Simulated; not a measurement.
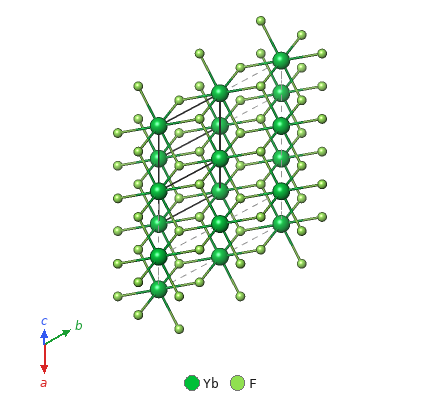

YbF₂ (P-3m1, No. 164): coordinates from a relaxation at fixed volume with DFT PBEsol, scalar-relativistic, plane waves, PAW; the starting structure was generated, so it need not be a known form of this composition.

```cif
data_structure
_symmetry_space_group_name_H-M 'P-3m1'
_symmetry_Int_Tables_number 164
_cell_length_a 3.6484
_cell_length_b 3.6484
_cell_length_c 4.3998
_cell_angle_alpha 90.000
_cell_angle_beta 90.000
_cell_angle_gamma 120.000
_cell_volume 50.72
loop_
_atom_site_label
_atom_site_type_symbol
_atom_site_symmetry_multiplicity
_atom_site_Wyckoff_symbol
_atom_site_fract_x
_atom_site_fract_y
_atom_site_fract_z
_atom_site_occupancy
Yb1 Yb 1 a 0.00000 0.00000 0.00000 1
F1 F 2 d 0.33333 0.66667 0.21599 1
```

Question: What will a HAADF-like image along [102] show? Simulated incoherent Z contrast: every atom adds Z^1.6 spread by a probe of 0.59 Å full width; channelling and multiple scattering are left out. The probe carries 25 % of its weight in a tail 2.5 times as wide. Shot noise, a slight drift and the speckle of an amorphous layer were added.

Answer: The columns repeat on a rectangular net of 1.69 × 3.16 Å (plane group p2mm). The brightest columns hold 1 Yb per repeat. The F columns make no clear peak of their own: they are too faint or too near a brighter column. The shortest distance between visible columns is 1.69 Å in projection (between Yb columns). Along the beam the structure repeats every 9.53 Å (by the cell; the image doesn't show it).

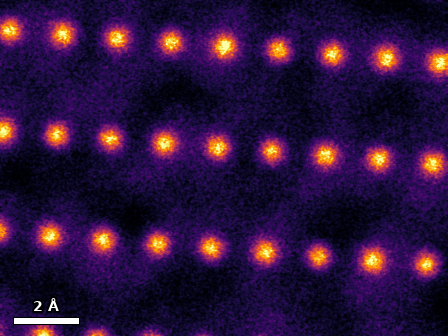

The simulated image.

Run time: the PBEsol fixed-volume relaxation behind this (3 atoms in its input) took 11 s of wall time on 4 threads (processor not recorded). The program was a development build.
